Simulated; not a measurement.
# How many bands does the GW gap of ZrS2/ZrSe2 (heterobilayer) need?

Wanted: a G0W0 gap for ZrS2/ZrSe2 (heterobilayer) that is converged in bands and cutoff, or an estimate of the limit.

Main program and level: unnamed code; G0W0 on PBE, plane waves, PAW; PAW set soft_1.

## 1. Set-up

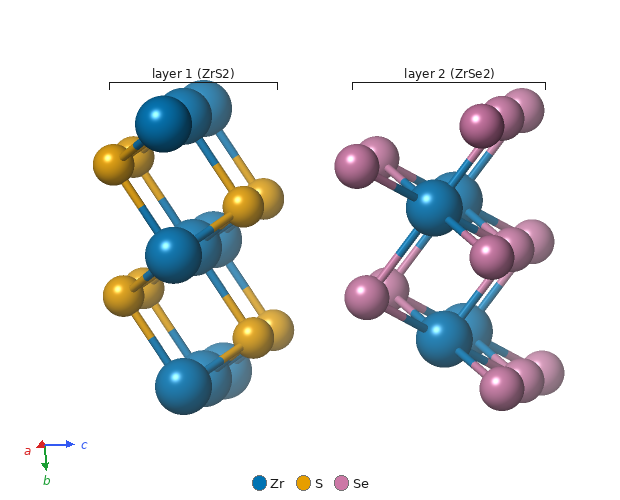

The starting structure, seen from the side, with the c axis across the page (zirconium blue, sulfur orange, selenium pink). 2×2×1 cells are drawn. Bonds to atoms that aren't drawn are left out. Some periodic images of atoms are drawn too.

The cell holds 6 atoms: 2 Zr, 2 S and 2 Se. Cell: a = 3.701 Å, b = 3.701 Å, c = 41.300 Å, α = 90.0°, β = 90.0°, γ = 120.0°. Regions: layer 1 (ZrS2), 3 atoms (1 Zr and 2 S); layer 2 (ZrSe2), 3 atoms (1 Zr and 2 Se). Vacuum lies along c.

The structure was relaxed with PBE-D3(BJ). The runs that relaxed it are not among those shown. The Coulomb interaction is cut off across the vacuum.

## 2. 292 empty bands, screening to 41 eV

Now the one-shot GW correction: screening in the RPA, then the self-energy of the levels asked for. This step takes PAW set soft_1 files.

Contents of input.yaml:

```yaml
crystal:
  lattice:
    - [3.7013494777, 0.0, 0.0]
    - [-1.8506747389, 3.205462676, 0.0]
    - [0.0, 0.0, 41.3]
  atoms:
    - { symbol: Zr, position: [0.0, 0.0, 0.4252441365] }
    - { symbol: S, position: [0.3333333333, 0.6666666667, 0.4598859232] }
    - { symbol: S, position: [0.6666666667, 0.3333333333, 0.3905660921] }
    - { symbol: Zr, position: [0.3333333333, 0.6666666667, 0.570327652] }
    - { symbol: Se, position: [0.0, 0.0, 0.6094339079] }
    - { symbol: Se, position: [0.6666666667, 0.3333333333, 0.5313117805] }
  periodic: [true, true, false]
kpoints:
  mp_grid: { grid: [6, 6, 1] }
hamiltonian:
  xc: pbe
  pseudopotentials: { kind: paw, paw: { folder: soft_1 } }
scf:
  occupations: { method: fixed }
gw:
  n_empty_bands: 292
  ecut_chi: 41
  qp_bands: [v2, c2]
  qp_kpoints: band_edges
  screening: { model: contour_deformation }
```

Command:

```console
> dft run input.yaml --threads 8 --pin off --max-ram 17510MiB --backend cpu --events-out ev --progress --plain --runs-dir out
```

Numbers of over 12 decimals in the logs are rounded to 6 here.

Log:

```text
Engine: dft, aarch64-unknown-linux-gnu
Pseudopotentials: kind: paw
Pseudopotential: Zr, paw, valence charge 12, recommended cutoff 420 eV (normal), soft_1/Zr.paw
Pseudopotential: S, paw, valence charge 6, recommended cutoff 420 eV (normal), soft_1/S.paw
Pseudopotential: Se, paw, valence charge 16, recommended cutoff 420 eV (normal), soft_1/Se.paw
Functional definition: PBE
  parameter kappa = 0.804
  parameter beta = 0.066725
  exchange = pbe_x(kappa = kappa, mu = beta*pi^2/3)
  correlation = pbe_c(beta = beta)
Crystal: 6 atoms, lattice volume = 490.005 Å³
Basis set: ecut = 420 eV, 9631 PW (Γ)
Bands: 41, of which v1, the nominal top of the filled ones, is band 34 counted from 1 (33 counted from 0)
Symmetry: 6 space group operations
Space group: P3m1 (ITA 156), of the structure as read, at distance tolerance 7.9e-5 Å
k-points: 7 of 36 (time reversal used)
Non-local potential: Zr, projectors of the file, l = 0: 3, l = 1: 2, l = 2: 2, l = 3: 1
Non-local potential: S, projectors of the file, l = 0: 2, l = 1: 2, l = 2: 1
Non-local potential: Se, projectors of the file, l = 0: 2, l = 1: 2, l = 2: 3, l = 3: 1
PAW form: soft (Blöchl's): semilocal exchange-correlation on the pseudo side does not see the compensation charge
PAW one-centre angular grid: Zr, 590 points (default); XC on 64 Gauss nodes
PAW one-centre angular grid: S, 110 points (default); XC on 64 Gauss nodes
PAW one-centre angular grid: Se, 590 points (default); XC on 64 Gauss nodes
Initial wavefunctions: pseudopotential atomic-orbital guess
Functional: x = pbe(κ = 0.804, μ = 0.219515), c = pbe(β = 0.066725)
SCF iter   1: F=—  HF=-21119.931855 eV  |F-HF|=—  |Δ(HF+E_count)|=         —  Δρ=2.40e-2  dr2=4.48e0  ethr=3.10e-3  ⟨swp⟩=6.9  Hψ=1274  notcnv=0  defer=30
preconditioner: auto → Resta (q_TF=auto, 1.963 Å⁻¹)  ε∞=2.4  [insulator: Δε(μ)=0.729 eV  Ē_g=8.028 eV  n_scr=30 (ndim 8)  ℏωp=9.5 eV  f_vac=0.691  ε∞_Penn≈2.4  vacuum switching on, ρ_ref=4.7e-3 e/Å³]
SCF iter   2: F=—  HF=-21118.733289 eV  |F-HF|=—  |Δ(HF+E_count)|=    1.20e0  Δρ=9.72e-3  dr2=6.88e-1  ethr=3.10e-3  ⟨swp⟩=4.1  Hψ=659  notcnv=0  defer=34
SCF iter   3: F=—  HF=-21118.655344 eV  |F-HF|=—  |Δ(HF+E_count)|=   7.79e-2  Δρ=5.35e-3  dr2=1.61e-1  ethr=1.01e-3  ⟨swp⟩=3.1  Hψ=444  notcnv=0  defer=33
SCF iter   4: F=—  HF=-21118.650235 eV  |F-HF|=—  |Δ(HF+E_count)|=   5.11e-3  Δρ=2.08e-3  dr2=1.99e-2  ethr=2.37e-4  ⟨swp⟩=3.1  Hψ=522  notcnv=0  defer=35
SCF iter   5: F=—  HF=-21118.653691 eV  |F-HF|=—  |Δ(HF+E_count)|=   3.46e-3  Δρ=9.45e-4  dr2=1.73e-2  ethr=2.93e-5  ⟨swp⟩=4.3  Hψ=582  notcnv=0  defer=35
SCF iter   6: F=—  HF=-21118.651254 eV  |F-HF|=—  |Δ(HF+E_count)|=   2.44e-3  Δρ=2.62e-4  dr2=7.12e-4  ethr=2.54e-5  ⟨swp⟩=3.1  Hψ=465  notcnv=0  defer=34
SCF iter   7: F=—  HF=-21118.651213 eV  |F-HF|=—  |Δ(HF+E_count)|=   4.03e-5  Δρ=1.39e-4  dr2=5.75e-4  ethr=1.05e-6  ⟨swp⟩=3.6  Hψ=530  notcnv=0  defer=35
SCF iter   8: F=—  HF=-21118.651199 eV  |F-HF|=—  |Δ(HF+E_count)|=   1.41e-5  Δρ=7.21e-5  dr2=2.96e-5  ethr=8.46e-7  ⟨swp⟩=2.7  Hψ=385  notcnv=0  defer=32
SCF iter   9: F=—  HF=-21118.651214 eV  |F-HF|=—  |Δ(HF+E_count)|=   1.42e-5  Δρ=2.31e-5  dr2=1.15e-5  ethr=4.36e-8  ⟨swp⟩=3.4  Hψ=525  notcnv=0  defer=30
SCF iter  10: F=—  HF=-21118.651215 eV  |F-HF|=—  |Δ(HF+E_count)|=   1.61e-6  Δρ=1.11e-5  dr2=3.05e-6  ethr=1.70e-8  ⟨swp⟩=2.6  Hψ=390  notcnv=0  defer=30
SCF iter  11: F=—  HF=-21118.651215 eV  |F-HF|=—  |Δ(HF+E_count)|=   6.72e-8  Δρ=4.18e-6  dr2=1.32e-7  ethr=4.49e-9  ⟨swp⟩=2.6  Hψ=374  notcnv=0  defer=28
SCF iter  12: F=-21118.651215 eV  HF=-21118.651215 eV  |F-HF|=5.96e-9  |Δ(HF+E_count)|=   1.58e-7  Δρ=1.36e-6  dr2=1.33e-8  ethr=1.47e-10  ⟨swp⟩=20.4  Hψ=1582  notcnv=0
SCF 1 converged in 12 iterations: F = -21118.651215 eV  dr2 = 1.33e-8
  greatest PAW one-centre occupation: 1.000 electrons in one spin orbital (limit 2), on the Se atom at site 5 (counted from 0), in its partial waves of l = 2
NSCF: frozen V_eff on 7 k-points
G₀W₀ screening: q 1/7
[... further progress lines ...]
SCF converged after 12 iterations
Free energy (F): -21118.651215 eV
Harris-Foulkes:  -21118.651215 eV  (|F-HF|=5.96e-9)
Internal energy: -21118.651215 eV  (E = F + TS)
E sigma→0 (E₀):  -21118.651215 eV
Fermi energy:    -5.434620 eV
--- Per-component energies (eV) ---
  E_band       = -2008.572281
  E_kinetic    = 1064.899811
  E_local      = -243910.412028  (includes V_loc(G=0)·N_el)
  E_nonlocal   = -494.736975
  E_hartree    = 121314.118561
  E_xc         = -659.477271
  E_vxc        = -714.207610  (∫ρ·V_xc dr)
  E_paw        = -11403.569214  (= ΣΔE_a)
  E_vpaw       = -582.346144  (= ΣTr[D̂ρ^β])
  E_aug_tail   = -0.000797  (compensation charges beyond the density's cutoff)
  E_ewald      = 112970.526698
  E_smearing   = -0.000000  (= −TS)
  E_closure    = 0.000000  (closes the sum)
  Σ components = -21118.651215   (vs F -21118.651215, Δ=0.00e0)
--- Band table (eV; the first three rows and the last of 7) ---
  k-point 0: bands = [... 30 lower, -6.4974, -6.4100, -5.4346, -5.4346, -4.7780, -4.7780, -4.3784, -4.3784, ... 3 higher]
  k-point 1: bands = [... 30 lower, -7.0495, -6.8328, -6.2137, -6.1460, -4.7321, -4.4952, -4.0658, -3.5923, ... 3 higher]
  k-point 2: bands = [... 30 lower, -7.4449, -7.1626, -6.7995, -6.5322, -5.0618, -5.0086, -3.3529, -3.0400, ... 3 higher]
  k-point 6: bands = [... 30 lower, -7.9532, -7.7713, -7.7697, -7.4753, -4.1330, -3.4872, -3.3058, -3.2713, ... 3 higher]
--- G₀W₀: contour deformation, 8 samples at zero and on the imaginary axis and 2 off it, 36 q-points, 292 empty bands' worth ---
  eigenvalues of the whole cell's RPA ε∞ on this k-mesh (on a slab, of 1 + 4πα/V) = 1.2372, 6.7782, 6.7782; static W/v taken at q = 0 is 0.317913
  bands read: the sum over 326 bands ends inside a degenerate multiplet in 1 slot, whose members it reads at an even weight; the widest, k=0: bands 326 to 327 (counted from 1) at 1/2 each
  gw.qp_kpoints: band_edges: 4 of 7 stored k-points solved, in 1 pass; an edge of the gap read off the rows below is read off those points alone
    valence top: of the k-points left out ik 4 came nearest to being solved in a further pass, in band 34 (counted from 1, as in the quasiparticle table): it holds the edge there only if its correction is more favourable than any solved in that band by at least 1.021 eV; those differ by 0.132 eV
    conduction bottom: of the k-points left out ik 5 came nearest to being solved in a further pass, in band 35 (counted from 1, as in the quasiparticle table): it holds the edge there only if its correction is more favourable than any solved in that band by at least 0.723 eV; those differ by 0.245 eV
    ik  band        ε_KS         Σx   Σc(E_QP)       V_xc       Z   E_QP_lin       E_QP  E_QP is
     0    33     -5.4346   -17.4794     1.7138   -15.7812  0.7173    -5.4190    -5.4190  root
     0    34     -5.4346   -17.4794     1.7138   -15.7812  0.7173    -5.4190    -5.4190  root
     0    35     -4.7780   -10.3473    -4.6654   -15.8807  0.7038    -3.8403    -3.9101  root
     0    36     -4.7780   -10.3473    -4.6654   -15.8807  0.7038    -3.8403    -3.9101  root
     1    33     -6.2137   -17.1555     2.0777   -15.0046  0.7052    -6.2872    -6.2869  root
     1    34     -6.1460   -16.8066     1.4935   -15.3214  0.7074    -6.1377    -6.1377  root
     1    35     -4.7321   -10.2237    -4.3997   -15.4311  0.7041    -3.8678    -3.9245  root
     1    36     -4.4952   -10.3908    -4.3315   -15.4276  0.6991    -3.7517    -3.7899  root
     2    33     -6.7995   -17.3001     2.3372   -14.8524  0.6909    -6.9106    -6.9100  root
     2    34     -6.5322   -17.2070     2.0050   -15.1197  0.7018    -6.6148    -6.6145  root
     2    35     -5.0618    -9.9327    -4.0710   -14.7113  0.7083    -4.3170    -4.3543  root
     2    36     -5.0086   -10.1482    -4.0104   -14.8376  0.7065    -4.2967    -4.3296  root
     3    33     -7.0781   -17.2251     2.4621   -14.5970  0.6888    -7.2458    -7.2440  root
     3    34     -6.5067   -17.4553     2.2170   -15.1220  0.7035    -6.6236    -6.6230  root
     3    35     -5.2403   -10.2336    -3.7768   -14.6337  0.7092    -4.5919    -4.6170  root
     3    36     -5.2042   -10.1163    -3.9594   -14.8054  0.7078    -4.4342    -4.4745  root
```

Elapsed: 2.1 min, on 8 threads of Arm Neoverse V1, shared host; peak memory 6.1 GiB; 16 min of CPU time.

The column dr2 measures how far the density is from self-consistency, as an energy; F and HF (Harris–Foulkes) agree once it is small.

Numbers from this step:

- bands summed: 326
- plane waves in the screening matrix: 253
- q-points in the mesh: 36
- G0W0 gap on the mesh: 0.8020 eV
- k of the valence top: 0, 0, 0
- k of the conduction bottom: 0, -0.5, 0
- starting gap on the mesh: 0.1943 eV
- Z at the valence top: 0.7173
- Z at the conduction bottom: 0.7092
- least direct G0W0 gap on the computed points: 1.509 eV

The gap on the mesh goes from 0.19 eV to 0.80 eV, a correction of +0.61 eV. Between the two edge states, bare exchange in place of the xc potential would open the gap by 6.10 eV, and correlation takes back 5.49 eV.

## 3. 722 empty bands, screening to 75 eV

Another rung: the empty bands reach about as high as the screening cutoff, so the two stay in balance.

input.yaml: that of step 2 with these lines changed.

```diff
@@ -20,5 +20,6 @@
   occupations: { method: fixed }
+  convergence: { dr2_threshold: 1.0e-10 }
 gw:
-  n_empty_bands: 292
-  ecut_chi: 41
+  n_empty_bands: 722
+  ecut_chi: 75.0
   qp_bands: [v2, c2]
```

Log:

```text
[...]
Crystal: 6 atoms, lattice volume = 490.005 Å³
Basis set: ecut = 420 eV, 9631 PW (Γ)
Bands: 41, of which v1, the nominal top of the filled ones, is band 34 counted from 1 (33 counted from 0)
[... 1 set-up line as in the run before ...]
[...]
k-points: 7 of 36 (time reversal used)
[...]
SCF iter   1: F=—  HF=-21119.931855 eV  |F-HF|=—  |Δ(HF+E_count)|=         —  Δρ=2.40e-2  dr2=4.48e0  ethr=3.10e-3  ⟨swp⟩=6.9  Hψ=1274  notcnv=0  defer=30
[...]
SCF iter  15: F=-21118.651215 eV  HF=-21118.651215 eV  |F-HF|=2.58e-10  |Δ(HF+E_count)|=  1.13e-10  Δρ=7.71e-8  dr2=4.61e-11  ethr=1.00e-12  ⟨swp⟩=21.4  Hψ=1519  notcnv=0
SCF 1 converged in 15 iterations: F = -21118.651215 eV  dr2 = 4.61e-11
[...]
NSCF: frozen V_eff on 7 k-points
G₀W₀ screening: q 1/7
[... further progress lines ...]
SCF converged after 15 iterations
Free energy (F): -21118.651215 eV
[...]
Internal energy: -21118.651215 eV  (E = F + TS)
E sigma→0 (E₀):  -21118.651215 eV
Fermi energy:    -5.434580 eV
[...]
--- Band table (eV; the first three rows and the last of 7) ---
  k-point 0: bands = [... 30 lower, -6.4974, -6.4099, -5.4346, -5.4346, -4.7780, -4.7780, -4.3783, -4.3783, ... 3 higher]
  k-point 1: bands = [... 30 lower, -7.0494, -6.8328, -6.2137, -6.1460, -4.7321, -4.4952, -4.0658, -3.5923, ... 3 higher]
  k-point 2: bands = [... 30 lower, -7.4449, -7.1626, -6.7995, -6.5321, -5.0618, -5.0086, -3.3529, -3.0400, ... 3 higher]
  k-point 6: bands = [... 30 lower, -7.9532, -7.7713, -7.7696, -7.4753, -4.1330, -3.4872, -3.3058, -3.2713, ... 3 higher]
[...]
0    33     -5.4346   -17.4793     1.4086   -15.7812  0.7101    -5.7282    -5.7240  root
     0    34     -5.4346   -17.4793     1.4086   -15.7812  0.7101    -5.7282    -5.7240  root
     0    35     -4.7780   -10.3474    -4.8896   -15.8807  0.6986    -4.1028    -4.1343  root
     0    36     -4.7780   -10.3474    -4.8896   -15.8807  0.6986    -4.1028    -4.1343  root
     1    33     -6.2137   -17.1555     1.8125   -15.0046  0.6981    -6.5586    -6.5520  root
     1    34     -6.1460   -16.8066     1.2191   -15.3214  0.7010    -6.4160    -6.4121  root
     1    35     -4.7321   -10.2238    -4.6213   -15.4311  0.6987    -4.1212    -4.1461  root
     1    36     -4.4952   -10.3908    -4.5594   -15.4276  0.6940    -4.0028    -4.0178  root
[...]
3    33     -7.0781   -17.2251     2.2255   -14.5970  0.6822    -7.4921    -7.4807  root
     3    34     -6.5067   -17.4552     1.9516   -15.1220  0.6971    -6.8973    -6.8883  root
     3    35     -5.2403   -10.2336    -3.9904   -14.6337  0.7043    -4.8215    -4.8306  root
     3    36     -5.2042   -10.1163    -4.1702   -14.8055  0.7026    -4.6683    -4.6853  root
```

The job ended after 14 min (8 threads; peak memory 14 GiB).

This step gave:

| Property | Result |
| --- | --- |
| bands summed | 756 |
| plane waves in the screening matrix | 761 |
| q-points in the mesh | 36 |
| G0W0 gap on the mesh | 0.8935 eV |
| k of the valence top | 0, 0, 0 |
| k of the conduction bottom | 0, -0.5, 0 |
| starting gap on the mesh | 0.1943 eV |
| Z at the valence top | 0.7101 |
| Z at the conduction bottom | 0.7043 |
| least direct G0W0 gap on the computed points | 1.590 eV |

Against the run with 6×6×1 mesh, 292 empty bands, screening to 41 eV, PAW set soft_1 files, the gap moves by +0.09 eV.

## 4. Side by side

Times are wall times on 8 threads of Arm Neoverse V1, shared host, good to a factor of about two.

```csv
mesh,files,frequency,bands summed,cutoff (eV),start (eV),G0W0 (eV),time,host memory (GiB)
6×6×1,PAW set soft_1,contour deformation,326,41,0.194,0.802,2.1 min,6.1
6×6×1,PAW set soft_1,contour deformation,756,75,0.194,0.893,14 min,14
```

How the two edges are built up, in eV (the quasiparticle level is the starting level plus Σx plus Σc less Vxc):

```
      run               edge  start      Σx     Σc     Vxc     Z     QP
326 bands        valence top  -5.43  -17.48   1.71  -15.78  0.72  -5.42
326 bands  conduction bottom  -5.24  -10.23  -3.78  -14.63  0.71  -4.62
756 bands        valence top  -5.43  -17.48   1.41  -15.78  0.71  -5.72
756 bands  conduction bottom  -5.24  -10.23  -3.99  -14.63  0.70  -4.83
```

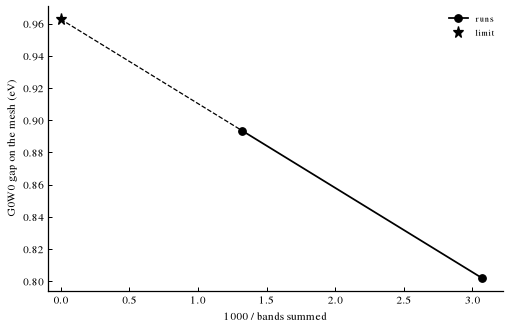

The gap against one over the number of bands; the dashed line carries the two highest rungs to the limit.

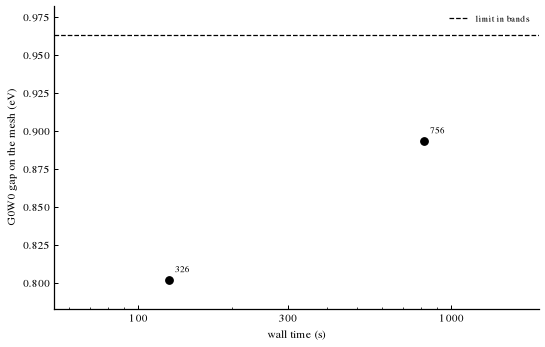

Result against wall time.

## 5. Summary of results

| Property | Result |
| --- | --- |
| 326 bands, 41 eV | 0.802 eV |
| 756 bands, 75 eV | 0.893 eV |
| estimated limit in bands and cutoff | 0.96 eV |
| mesh and start | 6×6×1, PBE |

**Reading.** A line in one over the bands through the two rungs gives 0.96 eV, +0.07 eV from the top rung; with two points alone it is an unchecked estimate. The rungs stand 0.16 eV (326 bands) and 0.07 eV (756 bands) from it. From 326 to 756 bands the gap moves by +0.09 eV while the time grows 6.5-fold. Σc changes by −0.31 eV at the valence top and −0.21 eV at the conduction bottom, so the levels themselves move more than the gap between them. The mesh in the plane is coarse for a sheet; gap and any exciton binding can still move on denser ones. The many-body steps are scalar-relativistic: spin-orbit coupling is not in them.

[Paths, hosts, dates, memory and timing lines, banners, echoed tables and standing remarks are left out of the program output.]

[Logs are printed without paths, hosts, clocks, repeated set-up lines and the standing remarks that a program may print on its own settings, such as how far it seeks lower states.]

[Runs of the session that timed out or met a known fault of the program may be left out.]

[Cells called generated may have been cut or substituted from an entry of the Crystallography Open Database or the Materials Project.]

[Hosts, paths, dates, database ids (printed as entryN), source tags and the programs' standing remarks are cut or masked in the printed files.]
